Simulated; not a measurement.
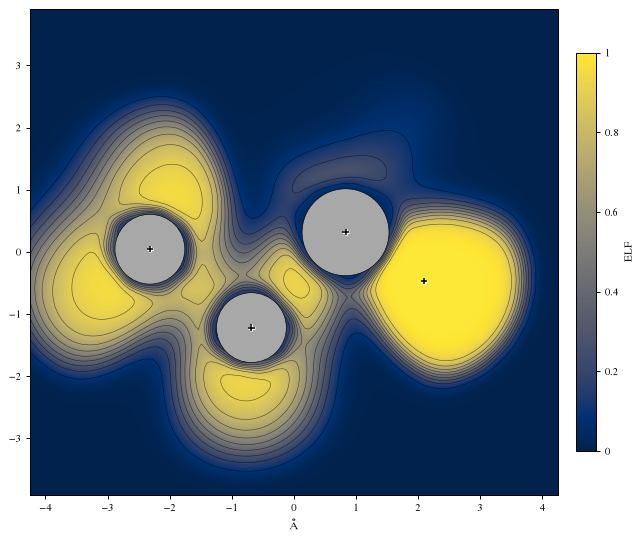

The electron localisation function on a plane through atoms (crosses mark nuclei in the plane; grey discs cover the cores).

The calculation used an electronic-structure code, RKS PBE0-D4/def2-TZVPP.

Candidates:
A. H5NS2Si (SMILES N[SiH2]SS)
B. H4NPTe (SMILES NP[TeH])
C. C2H6OSi (SMILES C[SiH]1CO1)

### Which candidate gave the map?

Candidate A: H5NS2Si on the plane of atoms Si2, S3 and S4, which holds Si, S and H. S–S (2.06 Å): the ELF peaks at about 0.85 between the atoms (localised, covalent bonding). Si–S (2.16 Å): the ELF peaks at about 0.90 between the atoms, as expected for a shared electron pair.

Time and hardware: 3 timed runs behind this (PBE0-D4/def2-TZVPP single point) took 2.8 to 4.6 s of wall time each, on 2 threads of Arm Neoverse V2. Shared hosts; development build.
